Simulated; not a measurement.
CH6BN: molecular dynamics (part 1 of 3)

- system: CH6BN
- method: RKS PBE-D4/def2-SVP

It belongs to a series of runs on one base structure; here: dynamics from the highest image of the converged band. Figures and captions count atoms from 1; the log counts them from 0 in places.

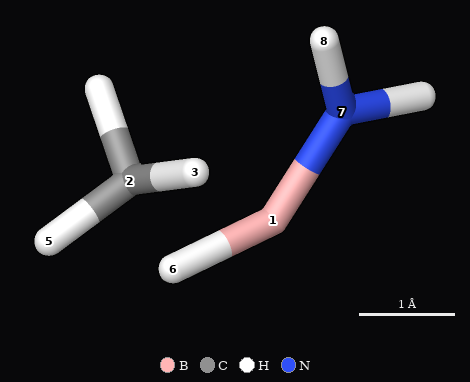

**Figure 1.** The structure as given in the input (stick view, seen at a tilt; atoms are numbered from 1 in the order of the input).

The input
```yaml
crystal:
  periodic: [false, false, false]
  atoms:
    - { symbol: B, position_ang: [0.191688, 0.642232, -0.591529] }
    - { symbol: C, position_ang: [0.788523, -0.005796, 1.397073] }
    - { symbol: H, position_ang: [-0.134657, 0.295068, 1.925275] }
    - { symbol: H, position_ang: [0.84386, -1.088099, 1.17939] }
    - { symbol: H, position_ang: [1.687835, 0.334474, 1.945256] }
    - { symbol: H, position_ang: [1.118643, 0.839471, 0.264611] }
    - { symbol: "N", position_ang: [-0.955007, -0.138024, -0.652326] }
    - { symbol: H, position_ang: [-1.321105, -0.781489, 0.059279] }
    - { symbol: H, position_ang: [-1.535681, -0.097836, -1.491729] }
basis:
  gaussian: { orbitals: def2-SVP }
hamiltonian:
  xc: pbe
  dispersion: d4
md:
  timestep: 0.5
  n_steps: 200
  ensemble: nve
  temperature: 100.0
  initial_velocities: maxwell_boltzmann
  seed: 4372
```

Hardware: 1 thread of AMD EPYC (Zen 5), 32 GiB of memory available, shared host.

Launch command:
```bash
dft run input.yaml --threads 1 --pin off --max-ram 2048MiB --backend cpu --events-out ev --progress --plain --runs-dir out
```

What the program printed
```
Engine: dft, x86_64-unknown-linux-gnu
Functional definition: PBE
  parameter kappa = 0.804
  parameter beta = 0.06672455060314922
  exchange = pbe_x(kappa = kappa, mu = beta*pi^2/3)
  correlation = pbe_c(beta = beta)
832 factors; their error is unknown
mean field evaluation 1: about -3279.1567 eV, gradient 7.2e1 eV
mean field evaluation 2: about -3247.5242 eV, gradient 1.2e2 eV
mean field evaluation 4: about -3291.0184 eV, gradient 9.3e0 eV
mean field evaluation 8: about -3291.2957 eV, gradient 2.4e-2 eV
mean field evaluation 16: about -3291.2631 eV, gradient 2.1e-5 eV
mean field -3291.26310195 eV, -120.9516880986 hartree, gradient 2.1e-5 eV, S^2 0.000000; 0 other end points of the search recorded, 0 dependent functions left out
the calculation of the forces begins
reference -3291.26313274 eV, -120.9516892301 hartree; 12, 12 occupied and 60, 60 virtual orbitals, 832 factors
md step     0: t =     0.00 fs  T =   100.0 K  F+E_penalty+E_count = -3291.38005441 eV  E_kin = 0.090482 eV  conserved = -3291.28957241 eV  (26 SCF iters)
these checks for a lower state are left out or cut short: starts, cluster_reference, orbital_swaps, neighbouring_geometries, increment
832 factors; their error is unknown
mean field -3291.26004033 eV, -120.9515755860 hartree, gradient 1.2e-5 eV, S^2 0.000000; 0 other end points of the search recorded, 0 dependent functions left out
the calculation of the forces begins
reference -3291.26007109 eV, -120.9515767164 hartree; 12, 12 occupied and 60, 60 virtual orbitals, 832 factors
md step     1: t =     0.50 fs  T =    96.6 K  F+E_penalty+E_count = -3291.37695799 eV  E_kin = 0.087446 eV  conserved = -3291.28951210 eV  (30 SCF iters)
[... from here on the SCF iterations and repeated set-up lines of each step are left out, up to the last step ...]
md step     2: t =     1.00 fs  T =    87.7 K  F+E_penalty+E_count = -3291.36871136 eV  E_kin = 0.079386 eV  conserved = -3291.28932493 eV  (31 SCF iters)
md step     3: t =     1.50 fs  T =    76.5 K  F+E_penalty+E_count = -3291.35825811 eV  E_kin = 0.069174 eV  conserved = -3291.28908372 eV  (30 SCF iters)
md step     4: t =     2.00 fs  T =    66.8 K  F+E_penalty+E_count = -3291.34934606 eV  E_kin = 0.060450 eV  conserved = -3291.28889640 eV  (30 SCF iters)
md step     5: t =     2.50 fs  T =    61.9 K  F+E_penalty+E_count = -3291.34487130 eV  E_kin = 0.056020 eV  conserved = -3291.28885086 eV  (30 SCF iters)
md step     6: t =     3.00 fs  T =    62.5 K  F+E_penalty+E_count = -3291.34554444 eV  E_kin = 0.056581 eV  conserved = -3291.28896356 eV  (31 SCF iters)
md step     7: t =     3.50 fs  T =    66.8 K  F+E_penalty+E_count = -3291.34963852 eV  E_kin = 0.060468 eV  conserved = -3291.28917099 eV  (30 SCF iters)
md step     8: t =     4.00 fs  T =    71.4 K  F+E_penalty+E_count = -3291.35394513 eV  E_kin = 0.064575 eV  conserved = -3291.28937015 eV  (30 SCF iters)
md step     9: t =     4.50 fs  T =    72.8 K  F+E_penalty+E_count = -3291.35534528 eV  E_kin = 0.065870 eV  conserved = -3291.28947543 eV  (30 SCF iters)
md step    10: t =     5.00 fs  T =    69.3 K  F+E_penalty+E_count = -3291.35214326 eV  E_kin = 0.062689 eV  conserved = -3291.28945382 eV  (31 SCF iters)
md step    11: t =     5.50 fs  T =    61.1 K  F+E_penalty+E_count = -3291.34461243 eV  E_kin = 0.055286 eV  conserved = -3291.28932595 eV  (30 SCF iters)
md step    12: t =     6.00 fs  T =    50.4 K  F+E_penalty+E_count = -3291.33470641 eV  E_kin = 0.045561 eV  conserved = -3291.28914563 eV  (30 SCF iters)
md step    13: t =     6.50 fs  T =    40.1 K  F+E_penalty+E_count = -3291.32523068 eV  E_kin = 0.036255 eV  conserved = -3291.28897571 eV  (30 SCF iters)
md step    14: t =     7.00 fs  T =    33.1 K  F+E_penalty+E_count = -3291.31884936 eV  E_kin = 0.029980 eV  conserved = -3291.28886977 eV  (30 SCF iters)
md step    15: t =     7.50 fs  T =    31.3 K  F+E_penalty+E_count = -3291.31722640 eV  E_kin = 0.028366 eV  conserved = -3291.28886076 eV  (31 SCF iters)
md step    16: t =     8.00 fs  T =    34.9 K  F+E_penalty+E_count = -3291.32049905 eV  E_kin = 0.031545 eV  conserved = -3291.28895376 eV  (30 SCF iters)
md step    17: t =     8.50 fs  T =    42.1 K  F+E_penalty+E_count = -3291.32720535 eV  E_kin = 0.038083 eV  conserved = -3291.28912228 eV  (28 SCF iters)
md step    18: t =     9.00 fs  T =    50.2 K  F+E_penalty+E_count = -3291.33471602 eV  E_kin = 0.045404 eV  conserved = -3291.28931152 eV  (30 SCF iters)
md step    19: t =     9.50 fs  T =    56.0 K  F+E_penalty+E_count = -3291.34010997 eV  E_kin = 0.050659 eV  conserved = -3291.28945134 eV  (31 SCF iters)
md step    20: t =    10.00 fs  T =    57.2 K  F+E_penalty+E_count = -3291.34127120 eV  E_kin = 0.051790 eV  conserved = -3291.28948104 eV  (30 SCF iters)
md step    21: t =    10.50 fs  T =    53.5 K  F+E_penalty+E_count = -3291.33781219 eV  E_kin = 0.048432 eV  conserved = -3291.28938002 eV  (30 SCF iters)
md step    22: t =    11.00 fs  T =    46.6 K  F+E_penalty+E_count = -3291.33136088 eV  E_kin = 0.042173 eV  conserved = -3291.28918765 eV  (31 SCF iters)
md step    23: t =    11.50 fs  T =    39.7 K  F+E_penalty+E_count = -3291.32492624 eV  E_kin = 0.035932 eV  conserved = -3291.28899391 eV  (30 SCF iters)
md step    24: t =    12.00 fs  T =    36.0 K  F+E_penalty+E_count = -3291.32150950 eV  E_kin = 0.032614 eV  conserved = -3291.28889513 eV  (30 SCF iters)
md step    25: t =    12.50 fs  T =    37.2 K  F+E_penalty+E_count = -3291.32263798 eV  E_kin = 0.033699 eV  conserved = -3291.28893860 eV  (30 SCF iters)
md step    26: t =    13.00 fs  T =    42.6 K  F+E_penalty+E_count = -3291.32764922 eV  E_kin = 0.038555 eV  conserved = -3291.28909441 eV  (30 SCF iters)
md step    27: t =    13.50 fs  T =    49.6 K  F+E_penalty+E_count = -3291.33412969 eV  E_kin = 0.044850 eV  conserved = -3291.28927939 eV  (30 SCF iters)
md step    28: t =    14.00 fs  T =    55.0 K  F+E_penalty+E_count = -3291.33917861 eV  E_kin = 0.049771 eV  conserved = -3291.28940774 eV  (30 SCF iters)
md step    29: t =    14.50 fs  T =    56.7 K  F+E_penalty+E_count = -3291.34073210 eV  E_kin = 0.051298 eV  conserved = -3291.28943368 eV  (31 SCF iters)
md step    30: t =    15.00 fs  T =    54.1 K  F+E_penalty+E_count = -3291.33830136 eV  E_kin = 0.048940 eV  conserved = -3291.28936144 eV  (30 SCF iters)
md step    31: t =    15.50 fs  T =    48.3 K  F+E_penalty+E_count = -3291.33294482 eV  E_kin = 0.043716 eV  conserved = -3291.28922930 eV  (30 SCF iters)
md step    32: t =    16.00 fs  T =    41.6 K  F+E_penalty+E_count = -3291.32669155 eV  E_kin = 0.037604 eV  conserved = -3291.28908722 eV  (30 SCF iters)
md step    33: t =    16.50 fs  T =    36.2 K  F+E_penalty+E_count = -3291.32176022 eV  E_kin = 0.032781 eV  conserved = -3291.28897916 eV  (31 SCF iters)
md step    34: t =    17.00 fs  T =    34.2 K  F+E_penalty+E_count = -3291.31985168 eV  E_kin = 0.030917 eV  conserved = -3291.28893466 eV  (30 SCF iters)
md step    35: t =    17.50 fs  T =    36.1 K  F+E_penalty+E_count = -3291.32166844 eV  E_kin = 0.032704 eV  conserved = -3291.28896493 eV  (30 SCF iters)
md step    36: t =    18.00 fs  T =    41.6 K  F+E_penalty+E_count = -3291.32673458 eV  E_kin = 0.037674 eV  conserved = -3291.28906059 eV  (27 SCF iters)
md step    37: t =    18.50 fs  T =    49.0 K  F+E_penalty+E_count = -3291.33355411 eV  E_kin = 0.044363 eV  conserved = -3291.28919084 eV  (30 SCF iters)
md step    38: t =    19.00 fs  T =    56.1 K  F+E_penalty+E_count = -3291.34011003 eV  E_kin = 0.050802 eV  conserved = -3291.28930806 eV  (30 SCF iters)
md step    39: t =    19.50 fs  T =    61.1 K  F+E_penalty+E_count = -3291.34461942 eV  E_kin = 0.055258 eV  conserved = -3291.28936121 eV  (30 SCF iters)
md step    40: t =    20.00 fs  T =    63.0 K  F+E_penalty+E_count = -3291.34631913 eV  E_kin = 0.057001 eV  conserved = -3291.28931855 eV  (31 SCF iters)
md step    41: t =    20.50 fs  T =    62.7 K  F+E_penalty+E_count = -3291.34593038 eV  E_kin = 0.056740 eV  conserved = -3291.28919035 eV  (30 SCF iters)
md step    42: t =    21.00 fs  T =    62.4 K  F+E_penalty+E_count = -3291.34547205 eV  E_kin = 0.056438 eV  conserved = -3291.28903368 eV  (30 SCF iters)
md step    43: t =    21.50 fs  T =    64.6 K  F+E_penalty+E_count = -3291.34736973 eV  E_kin = 0.058442 eV  conserved = -3291.28892799 eV  (30 SCF iters)
md step    44: t =    22.00 fs  T =    71.1 K  F+E_penalty+E_count = -3291.35324857 eV  E_kin = 0.064320 eV  conserved = -3291.28892842 eV  (30 SCF iters)
md step    45: t =    22.50 fs  T =    81.9 K  F+E_penalty+E_count = -3291.36310334 eV  E_kin = 0.074073 eV  conserved = -3291.28902989 eV  (30 SCF iters)
md step    46: t =    23.00 fs  T =    95.3 K  F+E_penalty+E_count = -3291.37537721 eV  E_kin = 0.086207 eV  conserved = -3291.28916976 eV  (30 SCF iters)
md step    47: t =    23.50 fs  T =   109.0 K  F+E_penalty+E_count = -3291.38790347 eV  E_kin = 0.098634 eV  conserved = -3291.28926945 eV  (30 SCF iters)
md step    48: t =    24.00 fs  T =   121.4 K  F+E_penalty+E_count = -3291.39910979 eV  E_kin = 0.109832 eV  conserved = -3291.28927798 eV  (30 SCF iters)
md step    49: t =    24.50 fs  T =   132.2 K  F+E_penalty+E_count = -3291.40881428 eV  E_kin = 0.119622 eV  conserved = -3291.28919263 eV  (30 SCF iters)
md step    50: t =    25.00 fs  T =   142.8 K  F+E_penalty+E_count = -3291.41830071 eV  E_kin = 0.129253 eV  conserved = -3291.28904754 eV  (31 SCF iters)
md step    51: t =    25.50 fs  T =   155.8 K  F+E_penalty+E_count = -3291.42981583 eV  E_kin = 0.140926 eV  conserved = -3291.28888969 eV  (31 SCF iters)
md step    52: t =    26.00 fs  T =   173.6 K  F+E_penalty+E_count = -3291.44584628 eV  E_kin = 0.157088 eV  conserved = -3291.28875796 eV  (30 SCF iters)
md step    53: t =    26.50 fs  T =   198.7 K  F+E_penalty+E_count = -3291.46849750 eV  E_kin = 0.179824 eV  conserved = -3291.28867396 eV  (29 SCF iters)
md step    54: t =    27.00 fs  T =   232.6 K  F+E_penalty+E_count = -3291.49914090 eV  E_kin = 0.210501 eV  conserved = -3291.28864027 eV  (28 SCF iters, 3 dispersion substeps)
md step    55: t =    27.50 fs  T =   276.0 K  F+E_penalty+E_count = -3291.53836677 eV  E_kin = 0.249724 eV  conserved = -3291.28864326 eV  (29 SCF iters, 3 dispersion substeps)
md step    56: t =    28.00 fs  T =   328.9 K  F+E_penalty+E_count = -3291.58620861 eV  E_kin = 0.297552 eV  conserved = -3291.28865612 eV  (29 SCF iters, 3 dispersion substeps)
md step    57: t =    28.50 fs  T =   391.2 K  F+E_penalty+E_count = -3291.64258336 eV  E_kin = 0.353940 eV  conserved = -3291.28864383 eV  (29 SCF iters, 3 dispersion substeps)
md step    58: t =    29.00 fs  T =   463.4 K  F+E_penalty+E_count = -3291.70786296 eV  E_kin = 0.419291 eV  conserved = -3291.28857164 eV  (29 SCF iters, 3 dispersion substeps)
md step    59: t =    29.50 fs  T =   547.1 K  F+E_penalty+E_count = -3291.78343239 eV  E_kin = 0.495013 eV  conserved = -3291.28841919 eV  (29 SCF iters, 3 dispersion substeps)
md step    60: t =    30.00 fs  T =   645.2 K  F+E_penalty+E_count = -3291.87200559 eV  E_kin = 0.583807 eV  conserved = -3291.28819857 eV  (29 SCF iters, 3 dispersion substeps)
md step    61: t =    30.50 fs  T =   762.0 K  F+E_penalty+E_count = -3291.97743277 eV  E_kin = 0.689467 eV  conserved = -3291.28796534 eV  (29 SCF iters, 3 dispersion substeps)
md step    62: t =    31.00 fs  T =   901.9 K  F+E_penalty+E_count = -3292.10385419 eV  E_kin = 0.816045 eV  conserved = -3291.28780949 eV  (29 SCF iters, 3 dispersion substeps)
md step    63: t =    31.50 fs  T =  1068.2 K  F+E_penalty+E_count = -3292.25436384 eV  E_kin = 0.966543 eV  conserved = -3291.28782133 eV  (28 SCF iters, 3 dispersion substeps)
md step    64: t =    32.00 fs  T =  1261.7 K  F+E_penalty+E_count = -3292.42970060 eV  E_kin = 1.141650 eV  conserved = -3291.28805088 eV  (29 SCF iters, 3 dispersion substeps)
md step    65: t =    32.50 fs  T =  1479.9 K  F+E_penalty+E_count = -3292.62757236 eV  E_kin = 1.339085 eV  conserved = -3291.28848780 eV  (29 SCF iters, 3 dispersion substeps)
md step    66: t =    33.00 fs  T =  1717.3 K  F+E_penalty+E_count = -3292.84288916 eV  E_kin = 1.553811 eV  conserved = -3291.28907796 eV  (29 SCF iters, 3 dispersion substeps)
md step    67: t =    33.50 fs  T =  1966.0 K  F+E_penalty+E_count = -3293.06864018 eV  E_kin = 1.778881 eV  conserved = -3291.28975898 eV  (29 SCF iters, 3 dispersion substeps)
md step    68: t =    34.00 fs  T =  2217.5 K  F+E_penalty+E_count = -3293.29687602 eV  E_kin = 2.006398 eV  conserved = -3291.29047846 eV  (28 SCF iters, 3 dispersion substeps)
md step    69: t =    34.50 fs  T =  2462.7 K  F+E_penalty+E_count = -3293.51945165 eV  E_kin = 2.228255 eV  conserved = -3291.29119625 eV  (28 SCF iters, 3 dispersion substeps)
md step    70: t =    35.00 fs  T =  2692.9 K  F+E_penalty+E_count = -3293.72848861 eV  E_kin = 2.436612 eV  conserved = -3291.29187707 eV  (29 SCF iters, 3 dispersion substeps)
md step    71: t =    35.50 fs  T =  2900.2 K  F+E_penalty+E_count = -3293.91665664 eV  E_kin = 2.624166 eV  conserved = -3291.29249029 eV  (28 SCF iters, 3 dispersion substeps)
md step    72: t =    36.00 fs  T =  3077.2 K  F+E_penalty+E_count = -3294.07734764 eV  E_kin = 2.784336 eV  conserved = -3291.29301201 eV  (29 SCF iters, 3 dispersion substeps)
md step    73: t =    36.50 fs  T =  3217.6 K  F+E_penalty+E_count = -3294.20480841 eV  E_kin = 2.911383 eV  conserved = -3291.29342570 eV  (28 SCF iters, 3 dispersion substeps)
md step    74: t =    37.00 fs  T =  3316.3 K  F+E_penalty+E_count = -3294.29433576 eV  E_kin = 3.000620 eV  conserved = -3291.29371600 eV  (26 SCF iters, 3 dispersion substeps)
md step    75: t =    37.50 fs  T =  3369.3 K  F+E_penalty+E_count = -3294.34249131 eV  E_kin = 3.048620 eV  conserved = -3291.29387137 eV  (28 SCF iters, 3 dispersion substeps)
md step    76: t =    38.00 fs  T =  3374.3 K  F+E_penalty+E_count = -3294.34700792 eV  E_kin = 3.053155 eV  conserved = -3291.29385248 eV  (28 SCF iters, 3 dispersion substeps)
md step    77: t =    38.50 fs  T =  3331.2 K  F+E_penalty+E_count = -3294.30772764 eV  E_kin = 3.014104 eV  conserved = -3291.29362374 eV  (28 SCF iters, 3 dispersion substeps)
md step    78: t =    39.00 fs  T =  3243.8 K  F+E_penalty+E_count = -3294.22829848 eV  E_kin = 2.935075 eV  conserved = -3291.29322376 eV  (29 SCF iters, 3 dispersion substeps)
md step    79: t =    39.50 fs  T =  3119.6 K  F+E_penalty+E_count = -3294.11541324 eV  E_kin = 2.822702 eV  conserved = -3291.29271171 eV  (30 SCF iters, 3 dispersion substeps)
md step    80: t =    40.00 fs  T =  2967.7 K  F+E_penalty+E_count = -3293.97740121 eV  E_kin = 2.685227 eV  conserved = -3291.29217433 eV  (29 SCF iters, 3 dispersion substeps)
md step    81: t =    40.50 fs  T =  2797.5 K  F+E_penalty+E_count = -3293.82291839 eV  E_kin = 2.531201 eV  conserved = -3291.29171694 eV  (29 SCF iters, 3 dispersion substeps)
md step    82: t =    41.00 fs  T =  2617.1 K  F+E_penalty+E_count = -3293.65943575 eV  E_kin = 2.368020 eV  conserved = -3291.29141575 eV  (29 SCF iters, 3 dispersion substeps)
md step    83: t =    41.50 fs  T =  2432.4 K  F+E_penalty+E_count = -3293.49215495 eV  E_kin = 2.200891 eV  conserved = -3291.29126427 eV  (30 SCF iters, 3 dispersion substeps)
md step    84: t =    42.00 fs  T =  2246.8 K  F+E_penalty+E_count = -3293.32412791 eV  E_kin = 2.032961 eV  conserved = -3291.29116739 eV  (29 SCF iters, 3 dispersion substeps)
md step    85: t =    42.50 fs  T =  2063.0 K  F+E_penalty+E_count = -3293.15767384 eV  E_kin = 1.866680 eV  conserved = -3291.29099419 eV  (30 SCF iters, 3 dispersion substeps)
md step    86: t =    43.00 fs  T =  1885.1 K  F+E_penalty+E_count = -3292.99634064 eV  E_kin = 1.705693 eV  conserved = -3291.29064773 eV  (29 SCF iters, 3 dispersion substeps)
md step    87: t =    43.50 fs  T =  1720.0 K  F+E_penalty+E_count = -3292.84636925 eV  E_kin = 1.556260 eV  conserved = -3291.29010897 eV  (29 SCF iters, 3 dispersion substeps)
md step    88: t =    44.00 fs  T =  1577.7 K  F+E_penalty+E_count = -3292.71697015 eV  E_kin = 1.427525 eV  conserved = -3291.28944491 eV  (29 SCF iters, 3 dispersion substeps)
md step    89: t =    44.50 fs  T =  1470.4 K  F+E_penalty+E_count = -3292.61927219 eV  E_kin = 1.330483 eV  conserved = -3291.28878872 eV  (30 SCF iters, 3 dispersion substeps)
md step    90: t =    45.00 fs  T =  1410.1 K  F+E_penalty+E_count = -3292.56419323 eV  E_kin = 1.275880 eV  conserved = -3291.28831359 eV  (29 SCF iters, 3 dispersion substeps)
md step    91: t =    45.50 fs  T =  1404.9 K  F+E_penalty+E_count = -3292.55941278 eV  E_kin = 1.271194 eV  conserved = -3291.28821878 eV  (29 SCF iters, 3 dispersion substeps)
```

Timing: the PBE-D4/def2-SVP dynamics run behind this (9 atoms in its input) took 2.1 min on one thread of AMD EPYC 9R45 (Zen 5). The machine was shared, and the program was a development build.
